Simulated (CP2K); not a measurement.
# PM6 run of CH7AlSi (SMILES [CH3][AlH][SiH3])

Aim: the energy change on altering one bond length of CH7AlSi at PM6, from 2 runs. 

The results are computed with CP2K 2026.2.

2 further runs of the same task are left out: 2 set aside as unsound or not needed.

## 1. Starting point

The species is CH7AlSi (10 atoms), meant as a singlet with charge 0. SMILES: `[CH3][AlH][SiH3]`. The shape is that of a PBE0-D4/def2-TZVP optimisation.

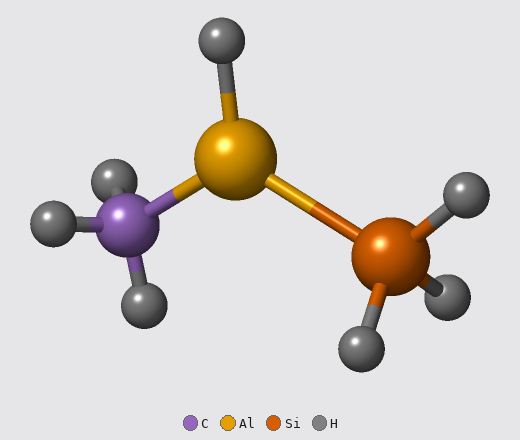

The structure, seen from a chosen angle (carbon purple, aluminium amber, silicon orange, hydrogen grey).

## 2. A single-point energy at PM6

File molecule.xyz:

```xyz
10

C     -1.428400     0.967200    -0.792400
Al     0.409100     0.309500    -0.720900
Si     1.161700    -1.107300     1.145400
H     -1.909200     0.659300    -1.727500
H     -2.050600     0.624100     0.036600
H     -1.438000     2.063000    -0.790400
H      1.416900     0.709200    -1.887700
H      0.334900    -2.347600     1.241000
H      1.000200    -0.395000     2.448500
H      2.586600    -1.533600     1.050400
```

File run.inp:

```
&GLOBAL
   PROJECT_NAME run
   RUN_TYPE ENERGY
   PRINT_LEVEL MEDIUM
&END

&FORCE_EVAL
   METHOD QUICKSTEP
   &DFT
      CHARGE 0
      MULTIPLICITY 1
      &QS
         METHOD PM6
         EPS_DEFAULT 1.0E-10
         &SE
            &COULOMB
               CUTOFF [angstrom] 50
               RC_RANGE [angstrom] 0
            &END
            &EXCHANGE
               CUTOFF [angstrom] 50
               RC_RANGE [angstrom] 0
            &END
         &END
      &END
      &POISSON
         PERIODIC NONE
         POISSON_SOLVER ANALYTIC
      &END
      &SCF
         SCF_GUESS ATOMIC
         EPS_SCF 1.0E-06
         MAX_SCF 80
         ADDED_MOS 4
         &DIAGONALIZATION
            ALGORITHM STANDARD
         &END
         &MIXING
            METHOD DIRECT_P_MIXING
            ALPHA 0.4
         &END
      &END
      &PRINT
         &MOMENTS
            PERIODIC F
            REFERENCE COM
            MAX_MOMENT 1
         &END
         &MO ON
            ENERGIES T
            OCCUPATION_NUMBERS T
            NDIGITS 6
            &EACH
               QS_SCF 0
            &END
            ADD_LAST NUMERIC
         &END
         &HIRSHFELD OFF
         &END
      &END
   &END
   &SUBSYS
      &CELL
         ABC [angstrom] 20.6 20.4 20.3
         PERIODIC NONE
      &END
      &TOPOLOGY
         COORD_FILE_NAME molecule.xyz
         COORD_FILE_FORMAT XYZ
         &CENTER_COORDINATES
         &END
      &END
   &END
&END
```

On the command line:

```
$ OMP_NUM_THREADS=1 cp2k.psmp -i run.inp > run.out 2>&1
```

The log of the run:

```text
CP2K| version string:                                       CP2K version 2026.2
[...]
 GLOBAL| Method name                                                        CP2K
[...]
 GLOBAL| Run type                                                         ENERGY
[...]
                             - Atoms:                                         10
[...]
                             - Spherical basis functions:                     29
[...]
 Number of electrons:                                                         18
[...]
     1 P_Mix/Diag. 0.40E+00    0.0     0.82425568        -7.6388099466 -7.64E+00
[...]
    15 DIIS/Diag.  0.17E-06    0.0     0.00000056       -12.6020245039 -4.31E-11
  *** SCF run converged in    15 steps ***
  Core-core repulsion energy [eV]:                            684.64060384184506
  Core Hamiltonian energy [eV]:                              -518.39547267523369
  Two-electron integral energy [eV]:                        -1018.32731462163315
  Electronic energy [eV]:                                   -1027.55912998605027
  Total energy [eV]:                                         -342.91852614420526
  Atomic reference energy [eV]:                               341.79381160583807
  Heat of formation [kcal/mol]:                               -25.93653546419650
[...]
 SE_DIPOLE| Moment [Debye]          0.24479666      -0.24209916       0.25278336
 SE_DIPOLE| Derivative [a.u.]       0.00000000       0.00000000       0.00000000
 ENERGY| Total FORCE_EVAL ( QS ) energy [hartree]            -12.602024503857884
[...]
```

It took 1.2 s on 1 thread of Intel Xeon at 2.70GHz, shared host; peak memory 0.19 GiB.

## 3. The distorted shape at the same level

File molecule.xyz:

```xyz
10

C     -1.379947     0.753499    -1.183350
Al     0.457553     0.095799    -1.111850
Si     1.210153    -1.321001     0.754450
H     -1.860747     0.445599    -2.118450
H     -2.002147     0.410399    -0.354350
H     -1.389547     1.849299    -1.181350
H      1.465353     0.495499    -2.278650
H      0.383353    -2.561301     0.850050
H      1.000200    -0.395000     2.448500
H      2.635053    -1.747301     0.659450
```

File qs.inp:

```
&FORCE_EVAL
  METHOD QS
  &DFT
    &QS
      METHOD PM6
      EPS_DEFAULT 1.0E-10
      &SE
        &COULOMB
          CUTOFF [angstrom] 50
          RC_RANGE [angstrom] 0
        &END COULOMB
        &EXCHANGE
          CUTOFF [angstrom] 50
          RC_RANGE [angstrom] 0
        &END EXCHANGE
      &END SE
    &END QS
    &POISSON
      PERIODIC NONE
      POISSON_SOLVER ANALYTIC
    &END POISSON
    &SCF
      SCF_GUESS ATOMIC
      EPS_SCF 1.0E-06
      MAX_SCF 80
      ADDED_MOS 4
      &DIAGONALIZATION
        ALGORITHM STANDARD
      &END DIAGONALIZATION
      &MIXING
        METHOD DIRECT_P_MIXING
        ALPHA 0.4
      &END MIXING
    &END SCF
    &PRINT
      &MOMENTS
        PERIODIC F
        REFERENCE COM
        MAX_MOMENT 1
      &END MOMENTS
      &MO ON
        ENERGIES T
        OCCUPATION_NUMBERS T
        NDIGITS 6
        &EACH
          QS_SCF 0
        &END EACH
        ADD_LAST NUMERIC
      &END MO
      &HIRSHFELD OFF
      &END HIRSHFELD
    &END PRINT
  &END DFT
  &SUBSYS
    &CELL
      ABC 20.6 20.4 20.7
      PERIODIC NONE
    &END CELL
    &TOPOLOGY
      COORD_FILE_NAME molecule.xyz
      COORD_FILE_FORMAT XYZ
      &CENTER_COORDINATES
      &END CENTER_COORDINATES
    &END TOPOLOGY
  &END SUBSYS
&END FORCE_EVAL

&GLOBAL
  PROJECT qs
  RUN_TYPE ENERGY
  PRINT_LEVEL MEDIUM
&END GLOBAL
```

On the command line:

```
$ OMP_NUM_THREADS=1 cp2k.psmp qs.inp > qs.out
```

The log of the run:

```text
CP2K| version string:                                       CP2K version 2026.2
[...]
 GLOBAL| Method name                                                        CP2K
[...]
 GLOBAL| Run type                                                         ENERGY
[...]
                             - Atoms:                                         10
[...]
                             - Spherical basis functions:                     29
[...]
 Number of electrons:                                                         18
[...]
     1 P_Mix/Diag. 0.40E+00    0.0     0.82415270        -7.7116137035 -7.71E+00
[...]
    15 DIIS/Diag.  0.26E-06    0.0     0.00000054       -12.5626862976 -2.60E-11
  *** SCF run converged in    15 steps ***
  Core-core repulsion energy [eV]:                            676.61848113615054
  Core Hamiltonian energy [eV]:                              -516.46682724344691
  Two-electron integral energy [eV]:                        -1003.99946601207171
  Electronic energy [eV]:                                   -1018.46656024948277
  Total energy [eV]:                                         -341.84807911333218
  Atomic reference energy [eV]:                               341.79381160583807
  Heat of formation [kcal/mol]:                                -1.25143855143693
[...]
 SE_DIPOLE| Moment [Debye]          0.30125871      -0.39225302       0.04084847
 SE_DIPOLE| Derivative [a.u.]       0.00000000       0.00000000       0.00000000
 ENERGY| Total FORCE_EVAL ( QS ) energy [hartree]            -12.562686297594066
[...]
```

Wall time 1.2 s (1 thread of Intel Xeon at 2.70GHz, shared host); peak memory 0.19 GiB.

## 4. What came out

Level: PM6.

| quantity | value |
| --- | --- |
| first shape: total energy | -12.60202 Eh |
| first shape: dipole moment | 0.43 D |
| first shape: HOMO energy | -9.76 eV |
| first shape: LUMO energy | -0.09 eV |
| first shape: HOMO–LUMO gap | 9.67 eV |
| first shape: heat of formation | -25.9 kcal/mol |
| distorted shape: total energy | -12.56269 Eh |
| distorted shape: dipole moment | 0.50 D |
| distorted shape: HOMO energy | -9.74 eV |
| distorted shape: LUMO energy | -0.08 eV |
| distorted shape: HOMO–LUMO gap | 9.66 eV |
| distorted shape: heat of formation | -1.3 kcal/mol |
| energy change with the Si3–H9 bond stretched from 1.494 to 1.942 Å | 1.070 eV |

With the Si3–H9 bond stretched from 1.494 to 1.942 Å the energy rises by 1.07 eV (25 kcal/mol). The first shape isn't relaxed at this level, so the change isn't measured from a minimum.
